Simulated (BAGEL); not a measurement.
**SiNH4SF (SMILES N[SiH](F)S) at HF/3-21G (density fitting with qzvpp-jkfit)**

What is the vertical singlet–triplet gap of SiNH4SF at HF/3-21G (density fitting with qzvpp-jkfit)? 

Program for the calculation: BAGEL 1.2.2.

2 further runs of the same task are left out: 2 set aside as unsound or not needed.

## Step 1: The structure to begin with

SiNH4SF has 8 atoms, charge 0, and is taken as a singlet. As SMILES, `N[SiH](F)S`. The shape is that of a PBE0-D4/def2-TZVP optimisation. This is one conformer, not always the lowest.

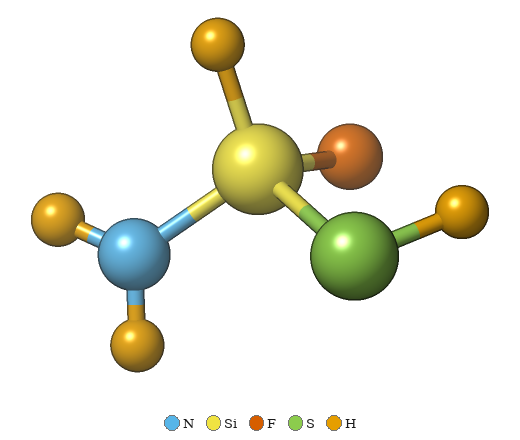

Viewed from a chosen angle; nitrogen blue, silicon yellow, fluorine orange, sulfur green, hydrogen amber.

## Step 2: A single-point energy at HF/3-21G (density fitting with qzvpp-jkfit)

Contents of hf.json:

```json
{ "bagel": [

{
  "title": "molecule",
  "basis": "3-21g",
  "df_basis": "qzvpp-jkfit",
  "angstrom": true,
  "geometry": [
    { "atom": "N", "xyz": [   -0.902100,    0.955900,    0.412200 ] },
    { "atom": "Si", "xyz": [    0.375500,   -0.130000,    0.216300 ] },
    { "atom": "F", "xyz": [    1.704300,    0.467300,   -0.449000 ] },
    { "atom": "S", "xyz": [   -0.326800,   -1.638000,   -1.101100 ] },
    { "atom": "H", "xyz": [   -0.992800,    1.530800,    1.232700 ] },
    { "atom": "H", "xyz": [   -1.456600,    1.286800,   -0.359400 ] },
    { "atom": "H", "xyz": [    0.790500,   -0.596200,    1.554500 ] },
    { "atom": "H", "xyz": [    0.900300,   -1.933500,   -1.562000 ] }
  ]
},
{ "title": "hf" },
{ "title": "print", "file": "orbitals.molden", "orbitals": true }

]}
```

On the command line:

```sh
$ BAGEL_NUM_THREADS=1 BAGEL hf.json > hf.out
```

Output:

```text
* using 1 threads per process

  ===============================================================
  ===============================================================

  *** Geometry ***

  { "atom" : "N", "xyz" : [     -1.704722,      1.806389,      0.778945 ] },
  { "atom" : "Si", "xyz" : [      0.709592,     -0.245664,      0.408748 ] },
  { "atom" : "F", "xyz" : [      3.220660,      0.883069,     -0.848487 ] },
  { "atom" : "S", "xyz" : [     -0.617562,     -3.095371,     -2.080777 ] },
  { "atom" : "H", "xyz" : [     -1.876120,      2.892793,      2.329465 ] },
  { "atom" : "H", "xyz" : [     -2.752575,      2.431700,     -0.679168 ] },
  { "atom" : "H", "xyz" : [      1.493829,     -1.126655,      2.937579 ] },
  { "atom" : "H", "xyz" : [      1.701320,     -3.653785,     -2.951752 ] },

  Number of auxiliary basis functions:      482

  Since a DF basis is specified, we compute 2- and 3-index integrals:
    o Being stored without compression. Storage requirement is 0.010 GB

  Number of basis functions:       52
  Number of electrons      :       50

    * METHOD: MOLECULE                             1.13

  *** RHF ***

  === Nuclear Repulsion ===
   230.2358579695

      * DIIS with orbital gradients will be used.

  === RHF iteration (3-21g) ===
      0       -838.28966636          0.02612888           0.15
      1       -838.40921815          0.01354212           0.19
      2       -838.44388223          0.00106133           0.07
      3       -838.44441973          0.00028481           0.11
      4       -838.44445712          0.00008453           0.13
      5       -838.44446147          0.00002608           0.16
      6       -838.44446191          0.00000904           0.16
      7       -838.44446197          0.00000169           0.13
      8       -838.44446197          0.00000077           0.15
      9       -838.44446197          0.00000022           0.28
     10       -838.44446197          0.00000006           0.14
     11       -838.44446197          0.00000003           0.13
     12       -838.44446197          0.00000001           0.23
    * SCF iteration converged.

    * Permanent dipole moment:
           (    0.107482,    -0.681949,    -0.554436) a.u.

    * METHOD: HF                                   2.87

    * METHOD: PRINT                                0.02

  ===============================================================
```

It took 5.1 s on 1 thread of Intel Xeon at 2.50GHz (Skylake/Cascade Lake), shared host.

## Step 3: The triplet

Contents of job.json:

```json
{ "bagel": [

{
  "title": "molecule",
  "basis": "3-21g",
  "df_basis": "qzvpp-jkfit",
  "angstrom": true,
  "geometry": [
    { "atom": "N", "xyz": [   -0.902100,    0.955900,    0.412200 ] },
    { "atom": "Si", "xyz": [    0.375500,   -0.130000,    0.216300 ] },
    { "atom": "F", "xyz": [    1.704300,    0.467300,   -0.449000 ] },
    { "atom": "S", "xyz": [   -0.326800,   -1.638000,   -1.101100 ] },
    { "atom": "H", "xyz": [   -0.992800,    1.530800,    1.232700 ] },
    { "atom": "H", "xyz": [   -1.456600,    1.286800,   -0.359400 ] },
    { "atom": "H", "xyz": [    0.790500,   -0.596200,    1.554500 ] },
    { "atom": "H", "xyz": [    0.900300,   -1.933500,   -1.562000 ] }
  ]
},
{ "title": "uhf", "nopen": 2 },
{ "title": "print", "file": "orbitals.molden", "orbitals": true }

]}
```

On the command line:

```sh
$ BAGEL_NUM_THREADS=1 BAGEL job.json > job.out
```

Output:

```text
* using 1 threads per process

  ===============================================================
  ===============================================================

  *** Geometry ***

  { "atom" : "N", "xyz" : [     -1.704722,      1.806389,      0.778945 ] },
  { "atom" : "Si", "xyz" : [      0.709592,     -0.245664,      0.408748 ] },
  { "atom" : "F", "xyz" : [      3.220660,      0.883069,     -0.848487 ] },
  { "atom" : "S", "xyz" : [     -0.617562,     -3.095371,     -2.080777 ] },
  { "atom" : "H", "xyz" : [     -1.876120,      2.892793,      2.329465 ] },
  { "atom" : "H", "xyz" : [     -2.752575,      2.431700,     -0.679168 ] },
  { "atom" : "H", "xyz" : [      1.493829,     -1.126655,      2.937579 ] },
  { "atom" : "H", "xyz" : [      1.701320,     -3.653785,     -2.951752 ] },

  Number of auxiliary basis functions:      482

  Since a DF basis is specified, we compute 2- and 3-index integrals:
    o Being stored without compression. Storage requirement is 0.010 GB

  Number of basis functions:       52
  Number of electrons      :       50

    * METHOD: MOLECULE                             1.74

  *** Open-shell HF ***

  === Nuclear Repulsion ===
   230.2358579695

      * DIIS with orbital gradients will be used.

  === UHF iteration (3-21g) ===
      0       -837.87790397          0.05649345           0.88
      1       -838.02175589          0.04533190           0.25
      2       -838.11827733          0.03060035           0.25
      3       -838.18115679          0.00372638           0.19
      4       -838.19694663          0.00213157           0.19
      5       -838.20306020          0.00103287           0.50
      6       -838.20530633          0.00056666           0.43
      7       -838.20671575          0.00035256           0.64
      8       -838.20744020          0.00023302           0.39
      9       -838.20767689          0.00012579           0.79
     10       -838.20776815          0.00007393           0.53
     11       -838.20777659          0.00004212           0.54
     12       -838.20777839          0.00002823           0.77
     13       -838.20777896          0.00001819           0.64
     14       -838.20777930          0.00000996           0.52
     15       -838.20777949          0.00000498           0.67
     16       -838.20777956          0.00000250           0.72
     17       -838.20777958          0.00000143           0.53
     18       -838.20777958          0.00000082           0.43
     19       -838.20777958          0.00000038           0.74
     20       -838.20777958          0.00000024           0.43
     21       -838.20777958          0.00000016           0.19
     22       -838.20777958          0.00000009           0.54
     23       -838.20777958          0.00000006           0.65
     24       -838.20777958          0.00000004           0.33
     25       -838.20777958          0.00000003           0.66
     26       -838.20777958          0.00000002           0.78
     27       -838.20777958          0.00000001           0.95
     28       -838.20777958          0.00000001           0.52
    * SCF iteration converged.

    * S^2 (UHF) is 2.0055

    * Permanent dipole moment:
           (    0.818040,    -1.009255,    -0.994730) a.u.

    * METHOD: UHF                                 16.47

    * METHOD: PRINT                                0.01

  ===============================================================
```

Run time: 19 s. Hardware: 1 thread of Intel Xeon at 2.50GHz (Skylake/Cascade Lake), shared host.

## Step 4: Summary of results

At HF/3-21G (density fitting with qzvpp-jkfit):

| quantity | value |
| --- | --- |
| singlet: total energy | -838.44446 Eh |
| singlet: dipole moment | 2.25 D |
| singlet: HOMO energy | -10.73 eV |
| singlet: LUMO energy | 4.88 eV |
| singlet: HOMO–LUMO gap | 15.61 eV |
| triplet: total energy | -838.20778 Eh |
| triplet: dipole moment | 4.16 D |
| triplet: ⟨S²⟩ | 2.006 |
| vertical energy of the triplet above the singlet | 6.440 eV |

At this shape the triplet lies 6.44 eV (621 kJ/mol) above the singlet.
